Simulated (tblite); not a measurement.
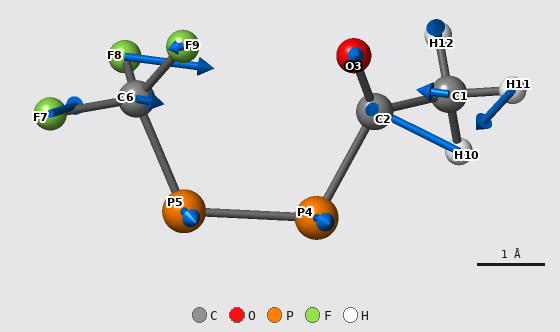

A relaxation of C$_{3}$H$_{3}$F$_{3}$OP$_{2}$. The starting structure is drawn; blue arrows show the displacements, at their true length. The two geometries are superimposed by the best rigid fit.

The picture is a ball-and-stick view, seen at a tilt.

Level of theory: tblite, GFN2-xTB geometry optimisation, gas phase. 

Describe the change and its energy.

After 131 geometry steps the energy has fallen by 16.3 kcal/mol. The largest move after the best rigid fit is that of H10, 1.45 Å. Largest moves by element: H 1.45 Å, F 1.38 Å, P 0.66 Å, C 0.51 Å, O 0.30 Å. Among the contacts that change: C6–F7 1.409 → 1.340 Å, P5–C6 1.852 → 1.916 Å, C2–P4 1.837 → 1.895 Å, C6–F8 1.405 → 1.347 Å. Among the angles between lasting bonds that change: C2–P4–P5 115.7° → 106.5°, C1–C2–O3 120.4° → 126.7°, P5–C6–F7 104.2° → 108.9°. Groups turn about C1–C2 by about 50°, P5–C6 by about 40°, C2–P4 by about 25°. The run took 1.6 s on 1 thread of Intel(R) Xeon(R) Platinum 8375C CPU @ 2.90GHz, on a shared host.
